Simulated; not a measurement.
# 93SiO₂–7P₂O₅ (mol %) glass: distribution of bond angles

A 93SiO₂–7P₂O₅ (mol %) glass at 2.23 g/cm³. 92 atoms were melted at 5000 K with the pair potential of Pedone and co-workers (2006) and cooled to 300 K at 50 K/ps, and the energy was minimised. The density is an input, not a result.

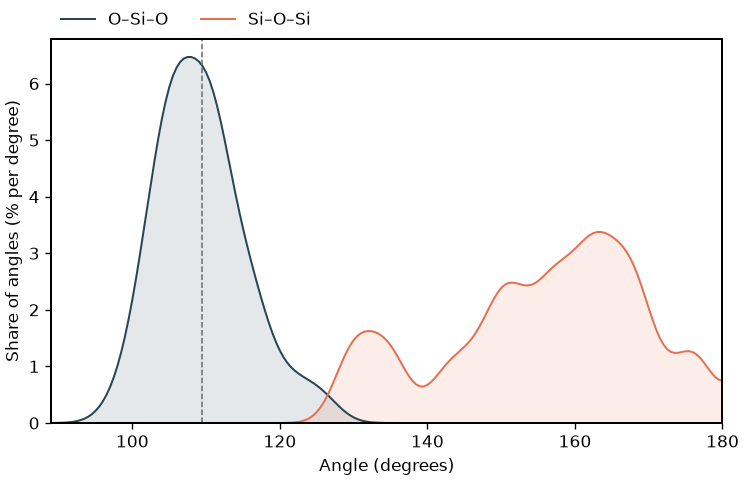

The O–Si–O angles average 109.4° with a standard deviation of 5.9°; every Si atom has four neighbours, and a regular tetrahedron has 109.5° (dashed). The Si–O–Si angles average 155.4° with a standard deviation of 13.2°. The order is thus within the units; the joints between them vary far more. The curves are smoothed by 2.5°.

Unless a measurement is named, the values are calculated.

Cost of the run (SCF, PBE, Si13P2O31, 92 atoms, k-mesh 1×1×1, cutoff 420 eV): 12 s of wall time on 4 threads of Arm Neoverse V1, shared host.
